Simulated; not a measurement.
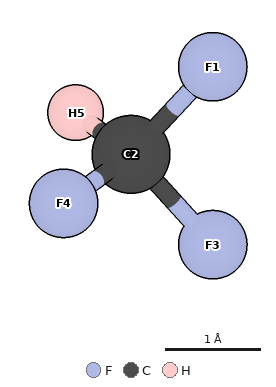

Starting structure of CHF₃. Style: ball-and-stick. Shown at a tilt.

All numbers below come from RKS PBE0-D4/def2-TZVP.

The input:
```yaml
crystal:
  periodic: [false, false, false]
  atoms:
    - {symbol: F, position_ang: [-0.695451, 0.665019, -0.588069]}
    - {symbol: C, position_ang: [-0.081852, 0.083616, 0.490328]}
    - {symbol: F, position_ang: [0.629084, -0.931063, -0.094997]}
    - {symbol: F, position_ang: [0.743187, 0.929762, 1.013123]}
    - {symbol: H, position_ang: [-0.819131, -0.312812, 1.187797]}
basis:
  gaussian: {orbitals: def2-TZVP}
hamiltonian: {xc: pbe0, dispersion: d4}
relax: {f_tol: 0.005, max_steps: 200}
```

Command:
```bash
dft run in.yaml --threads 4 --pin off --events-out ev --progress --plain --max-ram 9574MiB
```

Where does the relaxation end?

The largest move after the best rigid fit is that of C2, 0.052 Å. By element the largest moves are C 0.052 Å, F 0.036 Å, H 0.022 Å. Among the contacts that change: C2–F4 1.292 → 1.331 Å, C2–F3 1.370 → 1.331 Å. Among the angles between lasting bonds that change: F1–C2–F3 102.1° → 108.5°, F4–C2–H5 114.3° → 110.4°. After 4 geometry steps the energy has fallen by 2.87 kcal/mol. Largest force component: 3.1 eV/Å at the start, 0.00026 eV/Å at the end.

The structure at the end:

```xyz
5

F    -0.7105    0.6809   -0.5599
C    -0.0845    0.0663    0.4416
F     0.6323   -0.9372   -0.0600
F     0.7462    0.9334    1.0168
H    -0.8076   -0.3088    1.1698
```

The end point in the same view:

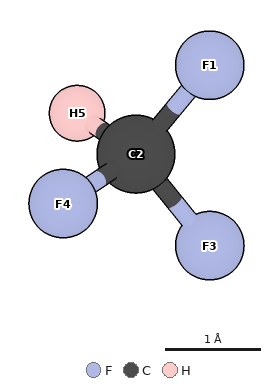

The PBE0-D4/def2-TZVP relaxation behind this (5 atoms in its input) needed 4.1 s (wall time) on 4 threads of Arm Neoverse V2. The host was shared, so the time is rough. The program was a development build.
